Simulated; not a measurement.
# Geometry relaxation of BSiH$_{4}$O$_{2}$F (charge +1)

BSiH$_{4}$O$_{2}$F, charge +1, multiplicity 2, computed with B3LYP/def2-SVP, UKS.

The geometry comes from this level: PBE0-D4/def2-TZVP. Figures and captions count atoms from 1; the log counts them from 0 in places.

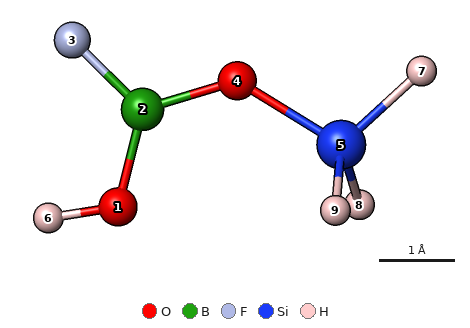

Fig. 1: The starting structure (ball-and-stick view, seen at a tilt; atoms are numbered from 1 in the order of the input). Bond lengths as drawn: B–F 1.33 Å, B–O 1.35 to 1.36 Å, H–O 0.96 Å, H–Si 1.48 Å and O–Si 1.65 Å.

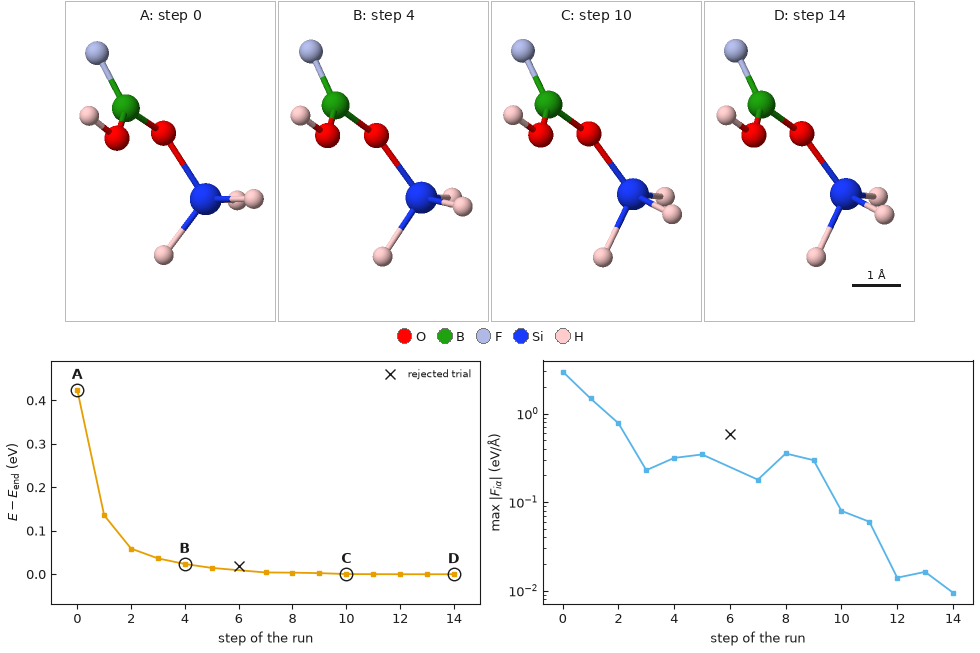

Fig. 2: Frames of the relaxation (ball-and-stick view, seen at a tilt) above the curves, on which the letters mark them (the first geometry is step 0 here and step 1 in the log).

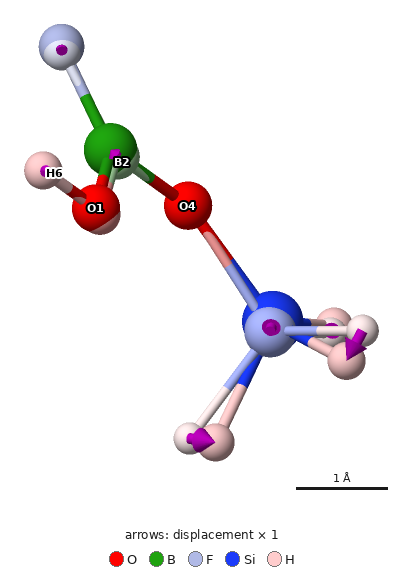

Fig. 3: Start (faint) and end (solid) with the displacements as pink arrows, at true length (ball-and-stick view, seen at a tilt). The two geometries are laid on each other by the best rigid fit. After 14 geometry steps the energy has fallen by 0.424 eV. The largest force component goes from 3 to 0.0095 eV/Å. The line search rejected the trial step at point 6 (counted from 0) and went back. The largest moves after the best rigid fit, 0.38 Å, are those of H8 and H9. By element the largest moves are H 0.38 Å, Si 0.22 Å, B 0.11 Å, F 0.08 Å, O 0.08 Å. Distances before and after: Si5–H8 1.484 → 1.577 Å, B2–O4 1.348 → 1.422 Å, O4–Si5 1.655 → 1.603 Å, B2–F3 1.334 → 1.306 Å. Among the angles that change: H8–Si5–H9 109.9° → 71.4°, B2–O4–Si5 131.9° → 144.0°, O4–Si5–H7 106.4° → 116.8°. (Atoms are counted from 1 in the order of the input.)

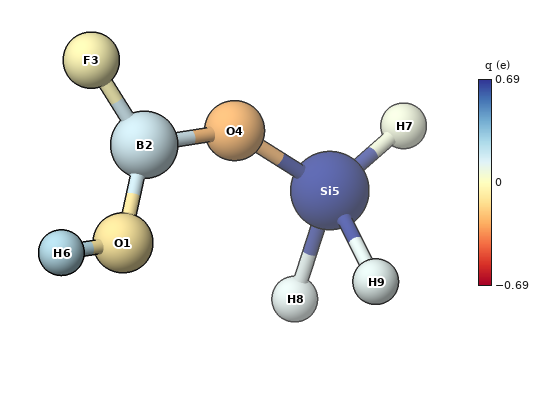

Fig. 4: Mulliken charges, as the colour of each atom (ball-and-stick view, seen at a tilt; atoms are numbered from 1 in the order of the input). By element: O −0.25 to −0.10, B +0.18, F −0.04, Si +0.66 and H +0.06 to +0.24 e.

The input that produced these results follows, with the program's output.

## The input
```yaml
crystal:
  periodic: [false, false, false]
  atoms:
    - {symbol: O, position_ang: [-1.614100, 0.556700, 0.394000]}
    - {symbol: B, position_ang: [-0.395400, 1.157100, 0.352700]}
    - {symbol: F, position_ang: [-0.277300, 2.450800, 0.657900]}
    - {symbol: O, position_ang: [0.708900, 0.466900, 0.006200]}
    - {symbol: Si, position_ang: [0.934200, -1.114900, -0.425000]}
    - {symbol: H, position_ang: [-2.322500, 1.149900, 0.654100]}
    - {symbol: H, position_ang: [2.381900, -1.273900, -0.690900]}
    - {symbol: H, position_ang: [0.154500, -1.427600, -1.647800]}
    - {symbol: H, position_ang: [0.518200, -2.011000, 0.681800]}
basis:
  gaussian:
    orbitals: def2-SVP
total_charge: 1
magnetization:
  spin_polarized: true
  initial_magnetization: 1
hamiltonian:
  xc: {name: B3LYP}
relax: {}
```

Command:
```bash
dft run input.yaml --threads 1 --pin off --max-ram 3480MiB --events-out events.jsonl --progress --plain --runs-dir runs
```

## Log
```
The last accepted step is kept in runs//last_step.txt (removed where the run ends without a failure and the disk answers)
Functional definition: B3LYP
  name "B3LYP"
  parameter a0 = 0.2
  parameter ax = 0.72
  parameter ac = 0.81
  exchange = (1 - a0 - ax)*slater_x + ax*b88_x + a0*exact_x
  correlation = (1 - ac)*vwn_rpa_c + ac*lyp_c
974 factors; integrals over basis functions are off by at most 5.3e-4 eV
mean field evaluation 1: about -15399.0622 eV, gradient 6.9e1 eV
mean field evaluation 2: about -15335.7106 eV, gradient 1.4e2 eV
mean field evaluation 4: about -15409.6472 eV, gradient 3.4e1 eV
mean field evaluation 8: about -15416.2791 eV, gradient 1.4e0 eV
mean field evaluation 16: about -15416.5386 eV, gradient 4.0e-1 eV
mean field evaluation 32: about -15416.2078 eV, gradient 5.4e0 eV
mean field -15416.57245326 eV, -566.5485879292 hartree, gradient 3.4e-6 eV, S^2 0.759799; 5 other end points of the search recorded, 0 dependent functions left out
the calculation of the forces begins
reference -15416.57267959 eV, -566.5485962466 hartree; 24, 23 occupied and 70, 71 virtual orbitals, 974 factors
relax step   1: F+E_penalty+E_count = -15416.57245326 eV  Δ(F+E_penalty+E_count) = +0.000e0 eV  max|allowed force component| = 2.981e0 eV/Å  Δτ_max = 0.0000 Å  (168 SCF iters, accepted)
these checks for a lower state are left out or cut short: starts, cluster_reference, orbital_swaps, neighbouring_geometries, increment
974 factors; integrals over basis functions are off by at most 5.4e-4 eV
mean field evaluation 64: about -15416.8608 eV, gradient 6.9e-5 eV
mean field -15416.86084841 eV, -566.5591862555 hartree, gradient 6.7e-6 eV, S^2 0.759980; 0 other end points of the search recorded, 0 dependent functions left out
[... from here on the field's lines of each further geometry are left out, up to the last ...]
relax step   2: F+E_penalty+E_count = -15416.86084841 eV  Δ(F+E_penalty+E_count) = -2.884e-1 eV  max|allowed force component| = 1.479e0 eV/Å  Δτ_max = 0.1078 Å  (46 SCF iters, accepted)
relax step   3: F+E_penalty+E_count = -15416.93749912 eV  Δ(F+E_penalty+E_count) = -7.665e-2 eV  max|allowed force component| = 7.763e-1 eV/Å  Δτ_max = 0.0738 Å  (44 SCF iters, accepted)
relax step   4: F+E_penalty+E_count = -15416.96007293 eV  Δ(F+E_penalty+E_count) = -2.257e-2 eV  max|allowed force component| = 2.292e-1 eV/Å  Δτ_max = 0.0905 Å  (38 SCF iters, accepted)
relax step   5: F+E_penalty+E_count = -15416.97294001 eV  Δ(F+E_penalty+E_count) = -1.287e-2 eV  max|allowed force component| = 3.153e-1 eV/Å  Δτ_max = 0.0645 Å  (39 SCF iters, accepted)
relax step   6: F+E_penalty+E_count = -15416.98197615 eV  Δ(F+E_penalty+E_count) = -9.036e-3 eV  max|allowed force component| = 3.451e-1 eV/Å  Δτ_max = 0.0751 Å  (38 SCF iters, accepted)
relax step   7: F+E_penalty+E_count = -15416.97663762 eV  Δ(F+E_penalty+E_count) = +5.339e-3 eV  max|allowed force component| = 5.842e-1 eV/Å  Δτ_max = 0.1797 Å  (39 SCF iters, rejected (line search))
relax step   8: F+E_penalty+E_count = -15416.99245317 eV  Δ(F+E_penalty+E_count) = -1.048e-2 eV  max|allowed force component| = 1.791e-1 eV/Å  Δτ_max = 0.0619 Å  (37 SCF iters, accepted)
relax step   9: F+E_penalty+E_count = -15416.99286950 eV  Δ(F+E_penalty+E_count) = -4.163e-4 eV  max|allowed force component| = 3.539e-1 eV/Å  Δτ_max = 0.0977 Å  (36 SCF iters, accepted)
relax step  10: F+E_penalty+E_count = -15416.99394534 eV  Δ(F+E_penalty+E_count) = -1.076e-3 eV  max|allowed force component| = 2.973e-1 eV/Å  Δτ_max = 0.0417 Å  (34 SCF iters, accepted)
relax step  11: F+E_penalty+E_count = -15416.99611121 eV  Δ(F+E_penalty+E_count) = -2.166e-3 eV  max|allowed force component| = 7.951e-2 eV/Å  Δτ_max = 0.0449 Å  (36 SCF iters, accepted)
relax step  12: F+E_penalty+E_count = -15416.99633936 eV  Δ(F+E_penalty+E_count) = -2.281e-4 eV  max|allowed force component| = 6.002e-2 eV/Å  Δτ_max = 0.0169 Å  (31 SCF iters, accepted)
relax step  13: F+E_penalty+E_count = -15416.99650614 eV  Δ(F+E_penalty+E_count) = -1.668e-4 eV  max|allowed force component| = 1.400e-2 eV/Å  Δτ_max = 0.0056 Å  (30 SCF iters, accepted)
relax step  14: F+E_penalty+E_count = -15416.99651855 eV  Δ(F+E_penalty+E_count) = -1.241e-5 eV  max|allowed force component| = 1.628e-2 eV/Å  Δτ_max = 0.0018 Å  (28 SCF iters, accepted)
the calculation of the forces begins
reference -15416.99675657 eV, -566.5641807884 hartree; 24, 23 occupied and 70, 71 virtual orbitals, 974 factors
relax step  15: F+E_penalty+E_count = -15416.99652711 eV  Δ(F+E_penalty+E_count) = -8.553e-6 eV  max|allowed force component| = 9.480e-3 eV/Å  Δτ_max = 0.0009 Å  (23 SCF iters, accepted)
974 factors; integrals over basis functions are off by at most 4.4e-4 eV
mean field -15416.99652711 eV, -566.5641723556 hartree, gradient 4.1e-5 eV, S^2 0.757749; 1 other end points of the search recorded, 0 dependent functions left out
the calculation of the forces begins
reference -15416.99675657 eV, -566.5641807884 hartree; 24, 23 occupied and 70, 71 virtual orbitals, 974 factors
Total energy: -15416.99675657 eV, -566.5641807884 hartree
Atom 0 at    -1.634008     0.631240     0.418453 Å, force    -0.000622     0.006584     0.001382 eV/Å
Atom 1 at    -0.454502     1.249292     0.384615 Å, force     0.002305    -0.009480    -0.000710 eV/Å
Atom 2 at    -0.212086     2.502968     0.656903 Å, force    -0.000884     0.002566    -0.000021 eV/Å
Atom 3 at     0.666531     0.457978     0.011191 Å, force     0.001558     0.002172    -0.000221 eV/Å
Atom 4 at     1.125560    -1.013843    -0.429431 Å, force    -0.002495     0.001198     0.000405 eV/Å
Atom 5 at    -2.400047     1.169188     0.673576 Å, force    -0.000356    -0.003240    -0.000892 eV/Å
Atom 6 at     2.553061    -1.208105    -0.698637 Å, force     0.000408    -0.000546     0.000094 eV/Å
Atom 7 at     0.085769    -1.695581    -1.399876 Å, force     0.000027     0.000104     0.000573 eV/Å
Atom 8 at     0.358122    -2.139136     0.366208 Å, force     0.000060     0.000643    -0.000610 eV/Å
Dipole moment:     0.200209    -1.204426    -0.332692 e Å
```

## Trajectory as extended XYZ (Å, eV, eV/Å), 15 frames, from step=1 to step=15
```
9
Properties=species:S:1:pos:R:3:forces:R:3 step=1 energy=-15416.57245
O    -1.6141    0.5567    0.3940    0.9835  -0.7288  -0.3363
B    -0.3954    1.1571    0.3527   -1.6697   2.9805   1.0088
F    -0.2773    2.4508    0.6579    0.0960  -1.0846  -0.2862
O     0.7089    0.4669    0.0062    0.5199  -0.6438  -0.2460
Si    0.9342   -1.1149   -0.4250    2.5137  -0.4617  -0.4983
H    -2.3225    1.1499    0.6541   -0.7349   0.4243   0.2212
H     2.3819   -1.2739   -0.6909   -0.1580   0.0249   0.0285
H     0.1545   -1.4276   -1.6478   -0.8481  -0.1390  -0.4139
H     0.5182   -2.0110    0.6818   -0.7023  -0.3720   0.5220
9
Properties=species:S:1:pos:R:3:forces:R:3 step=2 energy=-15416.86085
O    -1.6020    0.5472    0.3900    0.5965  -0.0558  -0.1074
B    -0.3998    1.1770    0.3584   -1.4203   1.4793   0.5935
F    -0.2809    2.4558    0.6596    0.2045  -0.5291  -0.1644
O     0.7248    0.4692    0.0042    0.4490  -0.8608  -0.2874
Si    1.0305   -1.1137   -0.4393    0.7170   0.1986  -0.0568
H    -2.3417    1.1234    0.6504   -0.1058  -0.0397   0.0065
H     2.4714   -1.2700   -0.7044   -0.1081  -0.0522   0.0044
H     0.0693   -1.4379   -1.5840   -0.1726  -0.0637  -0.0219
H     0.4168   -1.9969    0.6481   -0.1600  -0.0766   0.0336
9
Properties=species:S:1:pos:R:3:forces:R:3 step=3 energy=-15416.93750
O    -1.5955    0.5589    0.3921    0.0956   0.1073   0.0109
B    -0.4218    1.2114    0.3703   -0.5570   0.2428   0.1493
F    -0.2772    2.4752    0.6637    0.2318  -0.0443  -0.0480
O     0.7222    0.4706    0.0047    0.2814  -0.7763  -0.2387
Si    1.0878   -1.1012   -0.4450   -0.2376   0.7070   0.2157
H    -2.3611    1.1070    0.6494    0.0823  -0.1619  -0.0531
H     2.5162   -1.2868   -0.7150    0.0267  -0.0190  -0.0098
H     0.0438   -1.4755   -1.5258    0.0411  -0.0317   0.0038
H     0.3739   -2.0057    0.5887    0.0357  -0.0239  -0.0302
9
Properties=species:S:1:pos:R:3:forces:R:3 step=4 energy=-15416.96007
O    -1.6453    0.6154    0.4070    0.1313  -0.0310   0.0127
B    -0.4502    1.2175    0.3769   -0.2282   0.1042   0.0117
F    -0.2041    2.4674    0.6495    0.0445   0.0308   0.0206
O     0.6536    0.4118    0.0004    0.0207  -0.0695  -0.0088
Si    1.0790   -1.1153   -0.4469    0.2292   0.1064  -0.0130
H    -2.4036    1.1605    0.6760   -0.0164   0.0145  -0.0120
H     2.5231   -1.2360   -0.7025   -0.0756  -0.0278   0.0056
H     0.0993   -1.5117   -1.5737   -0.0474  -0.0738   0.0279
H     0.4366   -2.0557    0.5964   -0.0580  -0.0539  -0.0446
9
Properties=species:S:1:pos:R:3:forces:R:3 step=5 energy=-15416.97294
O    -1.6446    0.6256    0.4128   -0.0566   0.0259   0.0098
B    -0.4593    1.2351    0.3770    0.0923  -0.0992   0.0172
F    -0.1944    2.4804    0.6545   -0.0242   0.0171  -0.0100
O     0.6480    0.4177    0.0017    0.0497  -0.1536  -0.0670
Si    1.1005   -1.0959   -0.4454   -0.0453   0.3153   0.0825
H    -2.4121    1.1603    0.6768    0.0216   0.0021  -0.0136
H     2.5399   -1.2270   -0.7020   -0.0175  -0.0186  -0.0005
H     0.0945   -1.5618   -1.5333   -0.0075  -0.0480   0.0054
H     0.4159   -2.0804    0.5409   -0.0124  -0.0409  -0.0237
9
Properties=species:S:1:pos:R:3:forces:R:3 step=6 energy=-15416.98198
O    -1.6479    0.6374    0.4236   -0.0970   0.0447   0.0514
B    -0.4622    1.2427    0.3934    0.1589  -0.1467  -0.1810
F    -0.1885    2.4913    0.6498   -0.0471   0.0052   0.0470
O     0.6431    0.4230    0.0067    0.0623  -0.1797  -0.0116
Si    1.1178   -1.0687   -0.4432   -0.1965   0.3451   0.1179
H    -2.4201    1.1739    0.6691    0.0603  -0.0070   0.0010
H     2.5531   -1.2110   -0.7028    0.0190  -0.0152  -0.0122
H     0.0921   -1.6214   -1.4886    0.0278  -0.0262   0.0193
H     0.4010   -2.1133    0.4751    0.0124  -0.0202  -0.0318
9
Properties=species:S:1:pos:R:3:forces:R:3 step=7 energy=-15416.97664 accepted=F
O    -1.6518    0.6587    0.4361   -0.1053   0.0633  -0.0143
B    -0.4669    1.2609    0.3889    0.1987  -0.1493  -0.0144
F    -0.1837    2.5077    0.6555   -0.0811  -0.0104  -0.0131
O     0.6402    0.4419    0.0103   -0.0854   0.2659   0.0757
Si    1.1521   -1.0000   -0.4284   -0.5842  -0.5260  -0.0459
H    -2.4232    1.1978    0.6769    0.1036  -0.0159   0.0021
H     2.5791   -1.1746   -0.6982    0.0491  -0.0257  -0.0059
H     0.0927   -1.7569   -1.3751    0.2632   0.1606   0.1385
H     0.3499   -2.1815    0.3169    0.2414   0.2376  -0.1226
9
Properties=species:S:1:pos:R:3:forces:R:3 step=8 energy=-15416.99245
O    -1.6495    0.6439    0.4256   -0.0368   0.0345   0.0043
B    -0.4621    1.2471    0.3867    0.0187  -0.0788  -0.0265
F    -0.1954    2.4959    0.6551   -0.0168   0.0074   0.0035
O     0.6440    0.4340    0.0075    0.0487  -0.0795  -0.0221
Si    1.1223   -1.0416   -0.4366   -0.0461   0.1791   0.0517
H    -2.4157    1.1858    0.6759    0.0571  -0.0096  -0.0025
H     2.5541   -1.2073   -0.6999    0.0210   0.0088  -0.0033
H     0.1000   -1.6683   -1.4494   -0.0203  -0.0297   0.0007
H     0.3906   -2.1353    0.4182   -0.0256  -0.0324  -0.0057
9
Properties=species:S:1:pos:R:3:forces:R:3 step=9 energy=-15416.99287
O    -1.6442    0.6451    0.4251    0.0093  -0.0228  -0.0121
B    -0.4571    1.2480    0.3866   -0.1104   0.0968   0.0292
F    -0.2082    2.5020    0.6573    0.0294  -0.0167  -0.0064
O     0.6538    0.4507    0.0109   -0.0184   0.2024   0.0611
Si    1.1332   -1.0029   -0.4284   -0.0194  -0.3539  -0.0846
H    -2.4029    1.1951    0.6766    0.0151  -0.0100   0.0024
H     2.5631   -1.1898   -0.6970   -0.0306  -0.0050   0.0027
H     0.0927   -1.7329   -1.3780    0.0660   0.0493   0.0254
H     0.3578   -2.1612    0.3299    0.0591   0.0600  -0.0178
9
Properties=species:S:1:pos:R:3:forces:R:3 step=10 energy=-15416.99395
O    -1.6241    0.6146    0.4136    0.0952   0.2344   0.0434
B    -0.4501    1.2525    0.3858   -0.0416  -0.2973  -0.0746
F    -0.2201    2.5060    0.6579   -0.0114   0.0715   0.0220
O     0.6800    0.4681    0.0129   -0.0571   0.1094   0.0384
Si    1.1297   -1.0036   -0.4276   -0.0771  -0.0646  -0.0038
H    -2.3895    1.1567    0.6673    0.0089  -0.0768  -0.0185
H     2.5553   -1.2078   -0.6995   -0.0087  -0.0227  -0.0045
H     0.0704   -1.6997   -1.3739    0.0460   0.0238  -0.0035
H     0.3368   -2.1327    0.3465    0.0459   0.0222   0.0010
9
Properties=species:S:1:pos:R:3:forces:R:3 step=11 energy=-15416.99611
O    -1.6371    0.6341    0.4203   -0.0343   0.0041   0.0113
B    -0.4562    1.2484    0.3869    0.0096   0.0022  -0.0268
F    -0.2107    2.5019    0.6561    0.0051   0.0104   0.0099
O     0.6615    0.4538    0.0114    0.0028   0.0364   0.0191
Si    1.1236   -1.0162   -0.4296    0.0073  -0.0795  -0.0211
H    -2.4015    1.1759    0.6729    0.0045  -0.0124  -0.0004
H     2.5513   -1.2085   -0.7002    0.0019   0.0127   0.0040
H     0.0902   -1.6926   -1.4129    0.0043   0.0047   0.0303
H     0.3672   -2.1428    0.3780   -0.0011   0.0213  -0.0262
9
Properties=species:S:1:pos:R:3:forces:R:3 step=12 energy=-15416.99634
O    -1.6380    0.6363    0.4199   -0.0248  -0.0236  -0.0142
B    -0.4565    1.2490    0.3824    0.0037   0.0251   0.0445
F    -0.2101    2.5016    0.6581    0.0055   0.0000  -0.0144
O     0.6614    0.4546    0.0102    0.0317  -0.0421  -0.0278
Si    1.1272   -1.0161   -0.4303   -0.0035   0.0600   0.0149
H    -2.4021    1.1761    0.6767    0.0039   0.0018  -0.0011
H     2.5560   -1.2050   -0.6976   -0.0058  -0.0019   0.0003
H     0.0894   -1.7005   -1.3986   -0.0067  -0.0060  -0.0150
H     0.3611   -2.1422    0.3622   -0.0041  -0.0134   0.0127
9
Properties=species:S:1:pos:R:3:forces:R:3 step=13 energy=-15416.99651
O    -1.6354    0.6322    0.4190    0.0115   0.0140   0.0049
B    -0.4548    1.2489    0.3857   -0.0109  -0.0128  -0.0140
F    -0.2116    2.5027    0.6566    0.0005   0.0004   0.0040
O     0.6652    0.4568    0.0112    0.0014   0.0023   0.0046
Si    1.1258   -1.0143   -0.4299    0.0012   0.0091   0.0021
H    -2.4006    1.1718    0.6734    0.0005  -0.0057  -0.0005
H     2.5536   -1.2070   -0.6987    0.0007  -0.0012  -0.0012
H     0.0866   -1.6970   -1.3996   -0.0021  -0.0014  -0.0034
H     0.3595   -2.1400    0.3652   -0.0028  -0.0047   0.0035
9
Properties=species:S:1:pos:R:3:forces:R:3 step=14 energy=-15416.99652
O    -1.6345    0.6315    0.4185    0.0032   0.0129   0.0010
B    -0.4548    1.2494    0.3844    0.0004  -0.0163   0.0025
F    -0.2119    2.5029    0.6571   -0.0014   0.0032  -0.0013
O     0.6660    0.4576    0.0111   -0.0007   0.0075   0.0001
Si    1.1255   -1.0140   -0.4293   -0.0014  -0.0043  -0.0012
H    -2.4001    1.1701    0.6738   -0.0008  -0.0049  -0.0014
H     2.5530   -1.2079   -0.6988    0.0015   0.0000   0.0006
H     0.0864   -1.6958   -1.4004   -0.0008   0.0000   0.0015
H     0.3588   -2.1397    0.3666    0.0000   0.0019  -0.0017
9
Properties=species:S:1:pos:R:3:forces:R:3 step=15 energy=-15416.99653
O    -1.6340    0.6312    0.4185   -0.0006   0.0066   0.0014
B    -0.4545    1.2493    0.3846    0.0023  -0.0095  -0.0007
F    -0.2121    2.5030    0.6569   -0.0009   0.0026   0.0000
O     0.6665    0.4580    0.0112    0.0016   0.0022  -0.0002
Si    1.1256   -1.0138   -0.4294   -0.0025   0.0012   0.0004
H    -2.4000    1.1692    0.6736   -0.0004  -0.0032  -0.0009
H     2.5531   -1.2081   -0.6986    0.0004  -0.0005   0.0001
H     0.0858   -1.6956   -1.3999    0.0000   0.0001   0.0006
H     0.3581   -2.1391    0.3662    0.0001   0.0006  -0.0006
```

## Key numbers

```json
{"quantity": "outcome", "value": "converged"}
{"quantity": "total energy", "value": "−566.564181 hartree"}
{"quantity": "basis functions", "value": "94"}
{"quantity": "largest force", "value": "0.010 eV/Å"}
{"quantity": "⟨S²⟩", "value": "0.758"}
{"quantity": "SCF solution under orbital rotations", "value": "stable"}
{"quantity": "hardware", "value": "1 thread of Arm Neoverse V1, 24 GiB of memory available, shared host"}
{"quantity": "wall time", "value": "1.9 min"}
{"quantity": "peak memory", "value": "0.27 GiB"}
```
